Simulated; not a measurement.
# SiO: single-point calculation

- system: SiO (P4/mmm, 2 atoms in the cell)
- method: DFT PBE, scalar-relativistic, plane waves, PAW, spin-polarised

The structure was made by a generator, so it may or may not be a known phase.

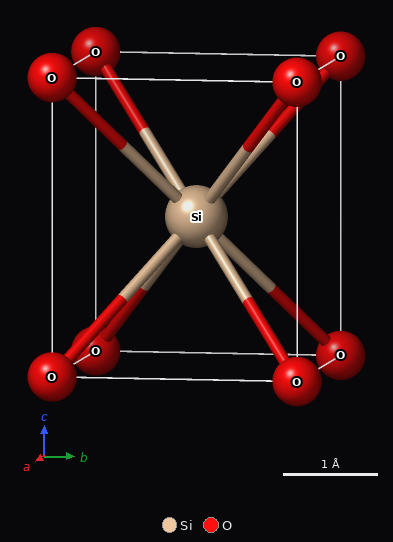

Figure 1. The input geometry (ball-and-stick view of the cell of the calculation, seen slightly off an axis).

Key numbers

- outcome: converged
- space group (tolerance 0.01 Å): P4/mmm (123)
- electrons treated: 10
- free energy: −1200.5444 eV
- Fermi energy: 8.508 eV
- gap on the k-point mesh: none (metallic)
- net moment of the cell: 0.00 μB
- integrated absolute moment: 0.00 μB
- pressure: −7.52 GPa
- largest force (length of the vector): under 0.001 eV/Å
- hardware: 1 thread of Intel Xeon @ 2.50GHz (Skylake/Cascade Lake), 192 GiB of memory available, shared host
- wall time: 4 s
- peak memory: 0.32 GiB

Notes

The program warns: some starting moments were not kept.

Input file
```yaml
crystal:
  lattice:
    - [2.66756669, 0.0, 0.0]
    - [0.0, 2.66756669, 0.0]
    - [0.0, 0.0, 3.22862417]
  atoms:
    - { symbol: Si, position: [0.5, 0.5, 0.5] }
    - { symbol: O, position: [0.0, 0.0, 0.0], spin: 1.0 }
basis:
  ecutwfc: 420
kpoints:
  mp_grid: { grid: [6, 6, 6] }
hamiltonian:
  xc: pbe
scf:
  occupations: { method: gaussian, width: 0.1 }
  lower_state_search: "off"
output:
  forces: true
  stress: true
  eigenvalues: true
  populations: true
magnetization:
  spin_polarized: true
```

Launched with:
```bash
dft run input.yaml --threads 1 --pin off --max-ram 2048MiB --backend cpu --events-out ev --progress --plain --runs-dir out
```

Log
```
Engine: dft, x86_64-unknown-linux-gnu
Pseudopotentials: kind: paw
Pseudopotential: Si, paw, valence charge 4, recommended cutoff 420 eV (normal), Si.paw
Pseudopotential: O, paw, valence charge 6, recommended cutoff 420 eV (normal), O.paw
Functional definition: PBE
  parameter kappa = 0.804
  parameter beta = 0.06672455060314922
  exchange = pbe_x(kappa = kappa, mu = beta*pi^2/3)
  correlation = pbe_c(beta = beta)
Crystal: 2 atoms, lattice volume = 22.975 Å³
Basis set: ecut = 420 eV, 455 PW (Γ), exchange–correlation on 36×36×48 points (8 copies of the dense FFT grid, shifted against one another)
Bands: 10, of which v1, the nominal top of the filled ones, is band 5 counted from 1 (4 counted from 0)
Symmetry: 16 space group operations
Space group: P4/mmm (ITA 123), of the structure as read, at distance tolerance 2.8e-5 Å
Magnetic group: BNS 123.339 (UNI 999), of the structure as read, at distance tolerance 2.8e-5 Å
k-points: 40 of 216
Non-local potential: Si, projectors of the file, l = 0: 2, l = 1: 2, l = 2: 2
Non-local potential: O, projectors of the file, l = 0: 2, l = 1: 2, l = 2: 1
PAW form: soft (Blöchl's): semilocal exchange-correlation on the pseudo side does not see the compensation charge
PAW one-centre angular grid: Si, 110 points (default); XC on 64 Gauss nodes
PAW one-centre angular grid: O, 110 points (default); XC on 64 Gauss nodes
Initial density: superposition of atomic densities (chi_scale 0.1, normalization cell, long waves kept (reshape's long-wave potential 0.01 eV rms))
Starting moments: Σ|m| = 1 μB on 1 of 2 sites
Initial wavefunctions: pseudopotential atomic-orbital guess
Functional: x = pbe(κ = 0.804, μ = 0.2195149727645171), c = pbe(β = 0.06672455060314922)
iter 1 solved again at ethr=1.81e-3 eV; its pass at ethr=3.10e-3 eV (dr2=1.81e-1 eV) is discarded
SCF iter   1: F=—  HF=-1200.343033 eV  |F-HF|=—  |Δ(HF+E_count)|=         —  Δρ=4.98e-2 (↑4.22e-2 ↓4.98e-2)  dr2=1.78e-1  dr2_m=4.01e-1  M=0.179 μB ∫|m|=0.350 μB  β_m=0.30  ethr=1.81e-3  ⟨swp⟩=1.0  Hψ=6845  notcnv=0
preconditioner: auto → none  [insulator: Δε(μ)=0.135 eV  Ē_g=14.410 eV  σ=0.100 eV  W_gap=0.66  n_scr=6 (ndim 8)  ℏωp=24.5 eV  f_vac=0.000  D(μ)=0.33/eV (n_scr^D=0)  ε∞_Penn≈3.9]
SCF iter   2: F=—  HF=-1200.415358 eV  |F-HF|=—  |Δ(HF+E_count)|=   7.23e-2  Δρ=3.79e-2 (↑3.79e-2 ↓3.10e-2)  dr2=5.67e-2  dr2_m=2.26e-1  M=0.174 μB ∫|m|=0.309 μB  β_m=0.30  ethr=1.78e-3  ⟨swp⟩=2.1  Hψ=1107  notcnv=0
SCF iter   3: F=—  HF=-1200.462115 eV  |F-HF|=—  |Δ(HF+E_count)|=   4.68e-2  Δρ=2.66e-2 (↑2.60e-2 ↓2.66e-2)  dr2=2.03e-2  dr2_m=1.39e-1  M=0.158 μB ∫|m|=0.262 μB  β_m=0.30  ethr=5.67e-4  ⟨swp⟩=1.9  Hψ=1308  notcnv=0
SCF iter   4: F=—  HF=-1200.492343 eV  |F-HF|=—  |Δ(HF+E_count)|=   3.02e-2  Δρ=2.07e-2 (↑2.07e-2 ↓2.00e-2)  dr2=2.94e-4  dr2_m=8.70e-2  M=0.138 μB ∫|m|=0.225 μB  β_m=0.30  ethr=2.03e-4  ⟨swp⟩=2.1  Hψ=1315  notcnv=0  defer=5
SCF iter   5: F=—  HF=-1200.510833 eV  |F-HF|=—  |Δ(HF+E_count)|=   1.85e-2  Δρ=1.69e-2 (↑1.59e-2 ↓1.69e-2)  dr2=3.99e-4  dr2_m=5.66e-2  M=0.122 μB ∫|m|=0.193 μB  β_m=0.30  ethr=2.94e-6  ⟨swp⟩=2.1  Hψ=1219  notcnv=0  defer=9
SCF iter   6: F=—  HF=-1200.522263 eV  |F-HF|=—  |Δ(HF+E_count)|=   1.14e-2  Δρ=1.31e-2 (↑1.31e-2 ↓1.29e-2)  dr2=1.70e-5  dr2_m=3.56e-2  M=0.114 μB ∫|m|=0.170 μB  β_m=0.30  ethr=2.94e-6  ⟨swp⟩=2.2  Hψ=1139  notcnv=0  defer=9
SCF iter   7: F=—  HF=-1200.529345 eV  |F-HF|=—  |Δ(HF+E_count)|=   7.08e-3  Δρ=1.07e-2 (↑1.03e-2 ↓1.07e-2)  dr2=7.15e-5  dr2_m=2.32e-2  M=0.105 μB ∫|m|=0.150 μB  β_m=0.30  ethr=1.70e-7  ⟨swp⟩=2.7  Hψ=1328  notcnv=0  defer=14
SCF iter   8: F=—  HF=-1200.533895 eV  |F-HF|=—  |Δ(HF+E_count)|=   4.55e-3  Δρ=8.76e-3 (↑8.38e-3 ↓8.76e-3)  dr2=6.02e-5  dr2_m=1.55e-2  M=0.096 μB ∫|m|=0.133 μB  β_m=0.30  ethr=1.70e-7  ⟨swp⟩=2.5  Hψ=1262  notcnv=0  defer=16
Mixer restart at iter 8: flushing history
spin-set hold released at iteration 8 (site moments contracting): the magnetisation degrees of freedom join the quasi-Newton model from the next iteration; the mixer history was flushed
SCF iter   9: F=—  HF=-1200.536904 eV  |F-HF|=—  |Δ(HF+E_count)|=   3.01e-3  Δρ=7.09e-3 (↑7.09e-3 ↓7.03e-3)  dr2=5.11e-6  dr2_m=1.05e-2  M=0.089 μB ∫|m|=0.119 μB  β_m=0.47  ethr=1.70e-7  ⟨swp⟩=2.3  Hψ=1238  notcnv=0  defer=21
SCF iter  10: F=—  HF=-1200.543507 eV  |F-HF|=—  |Δ(HF+E_count)|=   6.60e-3  Δρ=4.55e-3 (↑1.27e-3 ↓4.55e-3)  dr2=2.93e-3  dr2_m=1.71e-3  M=0.053 μB ∫|m|=0.064 μB  β_m=0.45  ethr=5.11e-8  ⟨swp⟩=3.6  Hψ=1650  notcnv=0  defer=27
SCF iter  11: F=—  HF=-1200.544006 eV  |F-HF|=—  |Δ(HF+E_count)|=   5.00e-4  Δρ=1.27e-3 (↑1.27e-3 ↓1.15e-3)  dr2=6.67e-5  dr2_m=2.91e-4  M=0.034 μB ∫|m|=0.038 μB  β_m=0.72  ethr=5.11e-8  ⟨swp⟩=2.8  Hψ=1611  notcnv=0  defer=39
SCF iter  12: F=—  HF=-1200.544306 eV  |F-HF|=—  |Δ(HF+E_count)|=   3.00e-4  Δρ=6.79e-4 (↑6.40e-4 ↓6.79e-4)  dr2=2.47e-7  dr2_m=9.16e-5  M=0.022 μB ∫|m|=0.024 μB  β_m=0.86  ethr=5.11e-8  ⟨swp⟩=2.9  Hψ=1363  notcnv=0  defer=41
SCF iter  13: F=—  HF=-1200.544431 eV  |F-HF|=—  |Δ(HF+E_count)|=   1.25e-4  Δρ=1.51e-4 (↑1.51e-4 ↓1.29e-4)  dr2=5.76e-7  dr2_m=4.00e-6  M=0.007 μB ∫|m|=0.007 μB  β_m=0.93  ethr=2.47e-9  ⟨swp⟩=3.2  Hψ=1601  notcnv=0  defer=42
SCF iter  14: F=—  HF=-1200.544442 eV  |F-HF|=—  |Δ(HF+E_count)|=   1.14e-5  Δρ=3.13e-5 (↑3.13e-5 ↓2.93e-5)  dr2=4.91e-8  dr2_m=1.78e-7  M=0.001 μB ∫|m|=0.002 μB  β_m=0.97  ethr=1.00e-9  ⟨swp⟩=5.8  Hψ=4557  notcnv=0
iter 15 did not close the SCF: its close was put off for a magnetic moment that had not settled (scf_convergence_deferred on its scf_iter line)
SCF iter  15: F=-1200.544443 eV  HF=-1200.544443 eV  |F-HF|=4.23e-8  |Δ(HF+E_count)|=   7.32e-7  Δρ=1.10e-5 (↑8.94e-6 ↓1.10e-5)  dr2=2.65e-9  dr2_m=1.94e-8  M=0.000 μB ∫|m|=0.000 μB  β_m=0.98  ethr=4.91e-10  ⟨swp⟩=5.0  Hψ=3709  notcnv=0
iter 16 did not close the SCF: its close was put off for a magnetic moment that had not settled (scf_convergence_deferred on its scf_iter line)
SCF iter  16: F=-1200.544443 eV  HF=-1200.544443 eV  |F-HF|=1.62e-9  |Δ(HF+E_count)|=   9.20e-8  Δρ=3.08e-6 (↑3.08e-6 ↓1.58e-6)  dr2=5.37e-10  dr2_m=9.09e-10  M=0.000 μB ∫|m|=0.000 μB  β_m=0.99  ethr=2.65e-11  ⟨swp⟩=1.4  Hψ=2524  notcnv=0
iter 17 did not close the SCF: its close was put off for a magnetic moment that had not settled (scf_convergence_deferred on its scf_iter line)
SCF iter  17: F=-1200.544443 eV  HF=-1200.544443 eV  |F-HF|=3.82e-11  |Δ(HF+E_count)|=   3.63e-9  Δρ=3.68e-7 (↑3.50e-7 ↓3.68e-7)  dr2=5.64e-12  dr2_m=2.52e-11  M=0.000 μB ∫|m|=0.000 μB  β_m=1.00  ethr=5.37e-12  ⟨swp⟩=1.1  Hψ=2439  notcnv=0
SCF iter  18: F=-1200.544443 eV  HF=-1200.544443 eV  |F-HF|=2.27e-13  |Δ(HF+E_count)|=  8.23e-11  Δρ=1.20e-7 (↑1.20e-7 ↓5.88e-8)  dr2=1.03e-12  dr2_m=1.52e-12  M=0.000 μB ∫|m|=0.000 μB  ethr=1.00e-12  ⟨swp⟩=1.0  Hψ=2198  notcnv=0
WARN: the starting moments were not kept: the SCF closed with an absolute magnetisation of 3.7e-6 μB, where they sum to 1 μB in size (1 site). That is at most 0.1 of that sum. Measured as dr2_m measures the in/out step, that magnetisation stands 1.1e-11 eV from none, at or under the dr2_threshold of 1.0e-7 eV: it is no larger than a step whose dr2_m would equal this threshold. The system may hold no moment; this SCF shows only that its start led to no more than that. To try another start: raise the starting moments (crystal.atoms[].spin, magnetization.per_species, magnetization.initial_magnetization, or on a non-collinear deck that types none of these the spinor_matrix: blocks that start its atoms; where the total moment is fixed, keep their sum and leave initial_magnetization as it is; typed ones take the place of any that the run laid by itself, positive ones on a crystal's lanthanoids without a Hubbard term where scf.initial_density.shell_occupations: [] is typed) or, if the notice of its spin-set hold's release reads "site moments contracting" or "site moments show no strong build", lengthen the hold (scf.mixing.spin_hold: { on: { confirm: 4 } }). Each may lead to a state that holds a moment. A second SCF, from the converged charge density, with the starting moments and any scf.initial_density.shell_occupations laid on it anew, would have followed, and was not run: the deck does not ask for one (magnetization.retry_lost_moments is false, the default). To let it run, set magnetization.retry_lost_moments: true and run the deck again, where that key's refused combinations let it; where memory then withholds it, that run's warning says so.
SCF 1 converged in 18 iterations: F = -1200.544443 eV  dr2 = 1.03e-12
  greatest PAW one-centre occupation: 0.880 electrons in one spin orbital (limit 2), on the O atom at site 1 (counted from 0), in its partial waves of l = 0
```

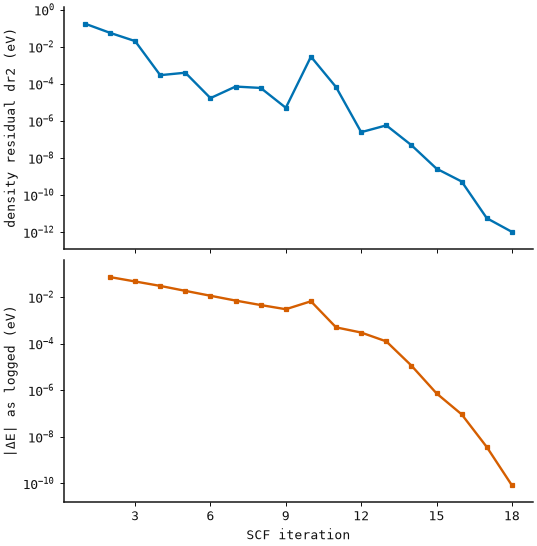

Figure 2. Convergence of the self-consistent field: density residual dr2 and size of the energy change against the SCF iteration. The residual falls unevenly and jumps up by a factor of two or more 3 times on the way down.

```
SCF converged after 18 iterations
Magnetization: 0.0000 μB (5.0000 up, 5.0000 down)
Absolute magnetization: 0.0000 μB (∫|ρ↑−ρ↓|, with the PAW one-centre terms)
Spin contamination: 0.0000 ħ² per cell (⟨S²⟩ above its minimum at these occupations)
Per-site moments (μB) at R_I (Å): [(5.251203339951083e-7, 1.0241270618797957), (2.4948744795439462e-6, 1.0241270618797957)]
Free energy (F): -1200.544443 eV
Harris-Foulkes:  -1200.544443 eV  (|F-HF|=2.27e-13)
Internal energy: -1200.538223 eV  (E = F + TS)
E sigma→0 (E₀):  -1200.541333 eV
Entropy (-TS):   -0.006220 eV (-3.110 meV/atom)
Fermi energy:    8.508477 eV
--- Per-component energies (eV) ---
  E_band       = 17.301994
  E_kinetic    = 209.198755
  E_local      = -342.368607  (includes V_loc(G=0)·N_el)
  E_nonlocal   = 73.718844
  E_hartree    = 125.839922
  E_xc         = -127.971332
  E_vxc        = -139.452220  (∫ρ·V_xc dr)
  E_paw        = -668.240878  (= ΣΔE_a)
  E_vpaw       = -35.476967  (= ΣTr[D̂ρ^β])
  E_aug_tail   = 0.002325  (compensation charges beyond the density's cutoff)
  E_ewald      = -470.717252
  E_smearing   = -0.006220  (= −TS)
  E_closure    = 0.000000  (closes the sum)
  Σ components = -1200.544443   (vs F -1200.544443, Δ=0.00e0)
--- Forces (eV/Å), atoms counted from 1 ---
  atom   1  Si     0.00000000     0.00000000     0.00000000
  atom   2  O     -0.00000000     0.00000000     0.00000000
  max |Σ_I F_I| component: 2.71e-31 eV/Å
--- Stress (GPa, compression-positive) ---
       -0.405326       0.000000       0.000000
        0.000000      -0.405326       0.000000
        0.000000       0.000000     -21.743037
  P = ⅓ Tr σ = -7.5179 GPa (-75.179 kbar)
--- Band table (eV; the first three rows and the last of 80) ---
  k-point 0 ↑: bands = ["-10.5255", "1.0918", "4.1411", "6.8097", "6.8097", "14.8911", "15.1090", "15.8687", "17.6155", "17.6155"]
  k-point 1 ↑: bands = ["-10.3624", "-0.1727", "5.4293", "6.8959", "6.8959", "13.1786", "16.1072", "17.2300", "17.2838", "17.2838"]
  k-point 2 ↑: bands = ["-9.9925", "-1.8175", "7.0777", "7.0777", "7.3961", "11.3076", "16.6430", "16.6430", "16.6762", "20.2507"]
  k-point 39 ↓: bands = ["-8.0767", "4.2923", "4.2923", "4.5320", "7.4223", "7.4223", "7.9895", "10.0120", "18.4391", "22.0436"]
--- Löwdin populations: 2 sites ---
  site symbol       q [e]    m [muB]
     0     Si      3.2709     0.0000
     1      O      6.6165     0.0000
  spilling = 0.011258 (of n_electrons = 10.000000)
```

File populations.tsv
```
# site	symbol	l	j	q_up	q_dn
# orbitals = lowdin
# n_electrons = 10.000000
# spilling = 0.011258
0	Si	0_3S	-	0.790534	0.790534
0	Si	1_3P	-	0.844934	0.844933
1	O	0_2S	-	0.945048	0.945048
1	O	1_2P	-	2.363197	2.363194
```

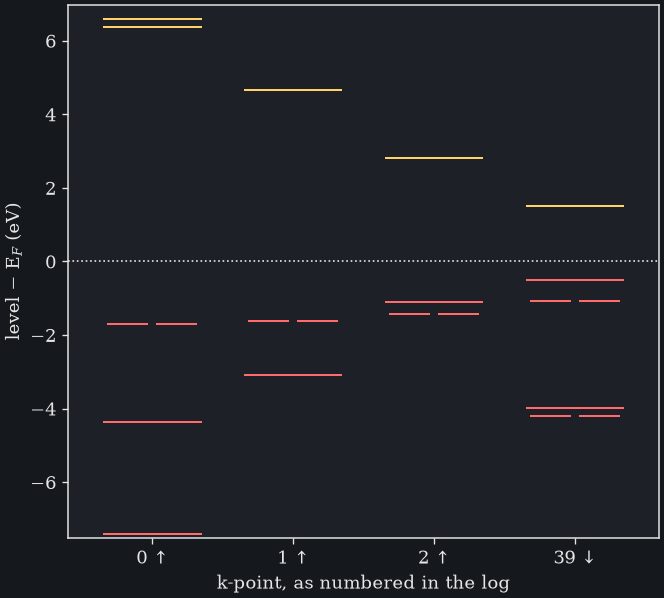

Figure 3. Kohn–Sham levels near the Fermi level (dotted) at the few k-points that the log prints; levels within 0.02 eV of each other stand side by side. The system is metallic on the full mesh.
